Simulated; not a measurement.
Single-point calculation of GaAs

- system: GaAs (Cmcm, 4 atoms in the cell)
- method: DFT PBE, scalar-relativistic, plane waves, PAW, no spin polarisation

The structure was made by swapping elements on the sites of another compound; it need not be a known phase. It belongs to a series of runs on one base structure; here: CaSi type (Cmcm, No. 63). Figures and captions count atoms from 1; the log counts them from 0 in places.

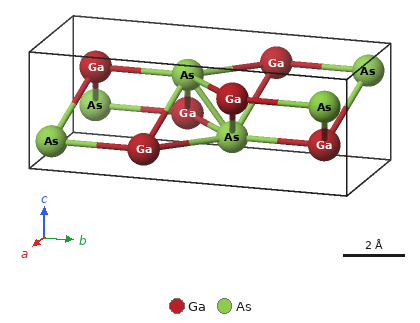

The input geometry (ball-and-stick view of the cell 2 times as large as that of the calculation, set on its symmetry axes, seen slightly off an axis). Near neighbours in the crystal (not all of them lie inside the picture): Ga has 7 As at 3.17 to 3.29 Å; As has 2 As at 2.52 Å and 7 Ga at 3.17 to 3.29 Å.

Input file:
```yaml
crystal:
  lattice:
    - [2.3399668607, -5.5032553946, 0.0]
    - [2.3399668607, 5.5032553946, 0.0]
    - [0.0, 0.0, 3.9866102071]
  atoms:
    - { symbol: Ga, position: [0.64, 0.36, 0.25] }
    - { symbol: Ga, position: [0.36, 0.64, 0.75] }
    - { symbol: As, position: [0.93, 0.07, 0.25] }
    - { symbol: As, position: [0.07, 0.93, 0.75] }
basis:
  ecutwfc: 420
kpoints:
  mp_grid: { grid: [4, 4, 4] }
hamiltonian:
  xc: pbe
scf:
  occupations: { method: gaussian, width: 0.1 }
  lower_state_search: "off"
output:
  forces: true
  stress: true
  eigenvalues: true
```

Run on 1 thread of Intel Xeon (Granite Rapids), 192 GiB of memory available, shared host.

Launched with:
```bash
dft run input.yaml --threads 1 --pin off --max-ram 2560MiB --backend cpu --events-out ev --progress --plain --runs-dir out
```

The program's output:
```
Engine: dft, x86_64-unknown-linux-gnu
Pseudopotentials: kind: paw
Pseudopotential: Ga, paw, valence charge 13, recommended cutoff 420 eV (normal), Ga.paw
Pseudopotential: As, paw, valence charge 15, recommended cutoff 420 eV (normal), As.paw
Functional definition: PBE
  parameter kappa = 0.804
  parameter beta = 0.06672455060314922
  exchange = pbe_x(kappa = kappa, mu = beta*pi^2/3)
  correlation = pbe_c(beta = beta)
Crystal: 4 atoms, lattice volume = 102.675 Å³
Basis set: ecut = 420 eV, 1997 PW (Γ), exchange–correlation on 80×80×54 points (8 copies of the dense FFT grid, shifted against one another)
Bands: 34, of which v1, the nominal top of the filled ones, is band 28 counted from 1 (27 counted from 0)
Symmetry: 8 space group operations
Space group: Cmcm (ITA 63), of the structure as read, at distance tolerance 4.7e-5 Å
k-points: 21 of 64
Non-local potential: Ga, projectors of the file, l = 0: 2, l = 1: 2, l = 2: 3, l = 3: 1
Non-local potential: As, projectors of the file, l = 0: 2, l = 1: 2, l = 2: 3, l = 3: 1
PAW form: soft (Blöchl's): semilocal exchange-correlation on the pseudo side does not see the compensation charge
PAW one-centre angular grid: Ga, 590 points (default); XC on 64 Gauss nodes
PAW one-centre angular grid: As, 590 points (default); XC on 64 Gauss nodes
Initial density: superposition of atomic densities (neutral atoms: chi_scale 0, normalization atom), corrected by the library's trained network
Initial wavefunctions: pseudopotential atomic-orbital guess
Functional: x = pbe(κ = 0.804, μ = 0.2195149727645171), c = pbe(β = 0.06672455060314922)
SCF iter   1: F=—  HF=-17277.605454 eV  |F-HF|=—  |Δ(HF+E_count)|=         —  Δρ=1.53e-3  dr2=3.70e-3  ethr=1.77e-3  ⟨swp⟩=5.8  Hψ=2693  notcnv=0
preconditioner: auto → LDOS  [metal: Δε(μ)=0.059 eV  Ē_g=13.146 eV  σ=0.100 eV  W_gap=0.32  n_scr=26 (ndim 8)  ℏωp=22.0 eV  f_vac=0.017  D(μ)=1.53/eV (n_scr^D=8)  β→1.0]
SCF iter   2: F=—  HF=-17277.604768 eV  |F-HF|=—  |Δ(HF+E_count)|=   6.86e-4  Δρ=5.08e-4  dr2=3.72e-4  ethr=6.60e-6  ⟨swp⟩=2.0  Hψ=1470  notcnv=0
SCF iter   3: F=—  HF=-17277.604675 eV  |F-HF|=—  |Δ(HF+E_count)|=   9.28e-5  Δρ=2.51e-4  dr2=1.06e-4  ethr=6.64e-7  ⟨swp⟩=2.0  Hψ=1273  notcnv=0
SCF iter   4: F=—  HF=-17277.604623 eV  |F-HF|=—  |Δ(HF+E_count)|=   5.22e-5  Δρ=9.49e-5  dr2=1.96e-5  ethr=1.89e-7  ⟨swp⟩=2.0  Hψ=1271  notcnv=0
SCF iter   5: F=—  HF=-17277.604614 eV  |F-HF|=—  |Δ(HF+E_count)|=   8.86e-6  Δρ=3.35e-5  dr2=1.15e-6  ethr=3.51e-8  ⟨swp⟩=2.0  Hψ=1273  notcnv=0
SCF iter   6: F=-17277.604614 eV  HF=-17277.604614 eV  |F-HF|=9.46e-9  |Δ(HF+E_count)|=   3.33e-7  Δρ=5.82e-6  dr2=5.64e-8  ethr=1.79e-10  ⟨swp⟩=5.8  Hψ=3374  notcnv=0
SCF 1 converged in 6 iterations: F = -17277.604614 eV  dr2 = 5.64e-8
  greatest PAW one-centre occupation: 0.999 electrons in one spin orbital (limit 2), on the As atom at site 3 (counted from 0), in its partial waves of l = 2
```

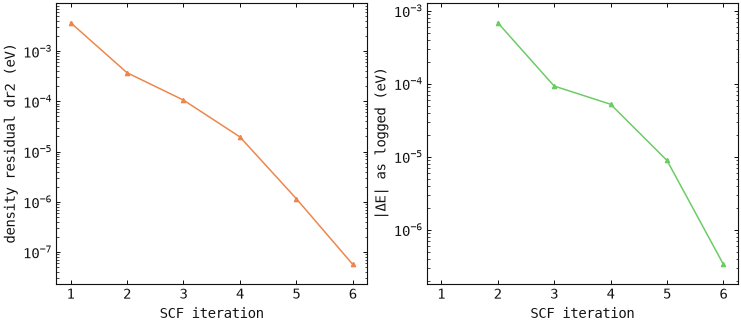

Convergence of the self-consistent field: density residual dr2 and size of the energy change against the SCF iteration. The residual falls at every step.

```
SCF converged after 6 iterations
Free energy (F): -17277.604614 eV
Harris-Foulkes:  -17277.604614 eV  (|F-HF|=9.46e-9)
Internal energy: -17277.596592 eV  (E = F + TS)
E sigma→0 (E₀):  -17277.600603 eV
Entropy (-TS):   -0.008021 eV (-2.005 meV/atom)
Fermi energy:    7.308274 eV
--- Per-component energies (eV) ---
  E_band       = -691.037789
  E_kinetic    = 427.789715
  E_local      = -7910.725679  (includes V_loc(G=0)·N_el)
  E_nonlocal   = -500.722349
  E_hartree    = 3949.885075
  E_xc         = -294.862776
  E_vxc        = -270.853162  (∫ρ·V_xc dr)
  E_paw        = -7634.850817  (= ΣΔE_a)
  E_vpaw       = -336.281494  (= ΣTr[D̂ρ^β])
  E_aug_tail   = -0.000211  (compensation charges beyond the density's cutoff)
  E_ewald      = -5314.109550
  E_smearing   = -0.008021  (= −TS)
  E_closure    = 0.000000  (closes the sum)
  Σ components = -17277.604614   (vs F -17277.604614, Δ=0.00e0)
--- Forces (eV/Å), atoms counted from 1 ---
  atom   1  Ga    -0.00000000     0.20146233     0.00000000
  atom   2  Ga     0.00000000    -0.20146233     0.00000000
  atom   3  As     0.00000000     0.41195906     0.00000000
  atom   4  As    -0.00000000    -0.41195906     0.00000000
  max |Σ_I F_I| component: 5.55e-17 eV/Å
--- Stress (GPa, compression-positive) ---
       -2.660450       0.000000       0.000000
        0.000000      -2.109981       0.000000
        0.000000       0.000000      -2.501460
  P = ⅓ Tr σ = -2.4240 GPa (-24.240 kbar)
--- Band table (eV; the first three rows and the last of 21) ---
  k-point 0: bands = ["-28.7034", "-28.6588", "-28.6346", "-28.6169", "-28.5811", "-28.5761", "-28.5708", "-28.5667", "-28.5520", "-28.5391", "-7.6207", "-7.6096", "-7.6028", "-7.5993", "-7.5974", "-7.5961", "-7.5925", "-7.5872", "-7.5811", "-7.5754", "-5.9218", "-1.1714", "1.4343", "3.3592", "3.8453", "3.8837", "4.9332", "6.4758", "7.2392", "9.4124", "9.5430", "10.8481", "11.3055", "13.0265"]
  k-point 1: bands = ["-28.6982", "-28.6494", "-28.6429", "-28.6140", "-28.5921", "-28.5868", "-28.5624", "-28.5589", "-28.5525", "-28.5415", "-7.6207", "-7.6054", "-7.6053", "-7.6038", "-7.6013", "-7.5890", "-7.5854", "-7.5829", "-7.5815", "-7.5812", "-5.3865", "-1.8893", "1.8201", "1.9204", "4.4475", "4.5066", "4.8645", "6.8662", "7.5924", "8.1702", "9.3554", "9.7491", "11.2562", "11.7740"]
  k-point 2: bands = ["-28.6778", "-28.6778", "-28.6120", "-28.6120", "-28.6054", "-28.6054", "-28.5553", "-28.5553", "-28.5485", "-28.5485", "-7.6160", "-7.6160", "-7.6100", "-7.6100", "-7.5882", "-7.5882", "-7.5810", "-7.5810", "-7.5801", "-7.5801", "-3.8590", "-3.8590", "2.4104", "2.4104", "3.7932", "3.7932", "6.0113", "6.0113", "8.3646", "8.3646", "8.9574", "8.9574", "9.2924", "9.2924"]
  k-point 20: bands = ["-28.6778", "-28.6778", "-28.6120", "-28.6120", "-28.6054", "-28.6054", "-28.5553", "-28.5553", "-28.5485", "-28.5485", "-7.6111", "-7.6111", "-7.5991", "-7.5991", "-7.5961", "-7.5961", "-7.5915", "-7.5915", "-7.5763", "-7.5763", "-3.7582", "-3.7582", "1.1530", "1.1530", "5.6897", "5.6897", "5.7616", "5.7616", "8.1512", "8.1512", "9.9790", "9.9790", "10.3912", "10.3912"]
```

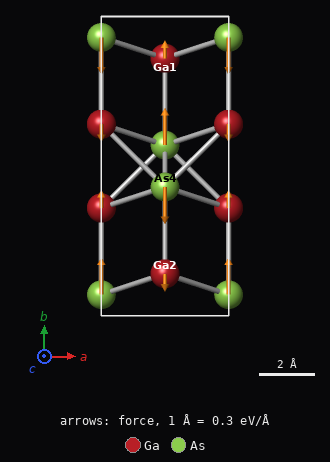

Forces on the atoms as orange arrows (ball-and-stick view of the cell 2 times as large as that of the calculation, set on its symmetry axes, along the c axis; atoms are numbered from 1 in the order of the input). The largest act on As3, As4 (0.41 eV/Å); Ga1, Ga2 (0.20 eV/Å). The geometry is not a stationary point of this energy.

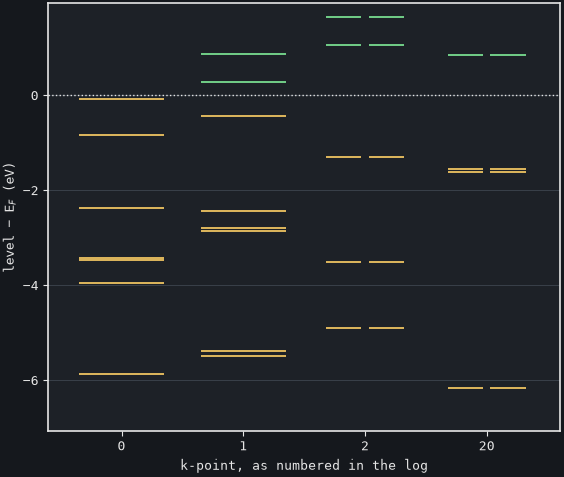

Kohn–Sham levels near the Fermi level (dotted) at the few k-points that the log prints; levels within 0.02 eV of each other stand side by side. The system is metallic on the full mesh.

Key numbers:

- outcome: converged
- space group (tolerance 0.01 Å): Cmcm (63)
- electrons treated: 56
- free energy: −17277.6046 eV
- Fermi energy: 7.308 eV
- gap on the k-point mesh: none (metallic)
- pressure: −2.42 GPa
- largest force (length of the vector): 0.412 eV/Å
- wall time: 2.1 s
- peak memory: 0.43 GiB
